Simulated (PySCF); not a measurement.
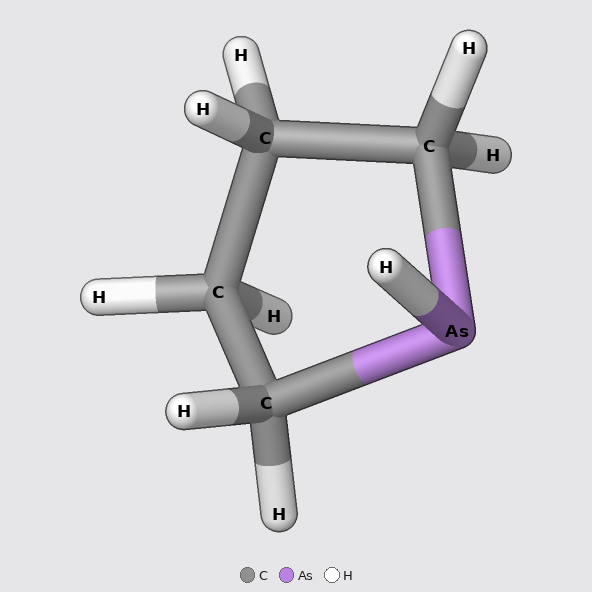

The geometry was computed by an optimisation with GFN2-xTB. No frequency run is at hand to confirm it as a minimum. Method: ωB97X-D/def2-SVPD, gas phase (PySCF 2.14.0). Excitations: vertical, linear response.

Question: Give the HOMO–LUMO gap at this level.

Answer: 10.63 eV.

Question: What is the dipole moment?

Answer: 1.35 D.

Question: Give the brightest of the 8 lowest singlets at this level.

Answer: 8.45 eV.

Question: Estimate the mean static polarisability.

Answer: 76.7 bohr³.

The geometry is semi-empirical. Around As such bond lengths and angles can be off by a tenth of an ångström or more and by several degrees, and values that hang on the shape move with them.

The TDDFT wB97X-D/def2-SVPD run behind this (14 atoms in its input) took 35 s of wall time on one thread (processor not recorded).
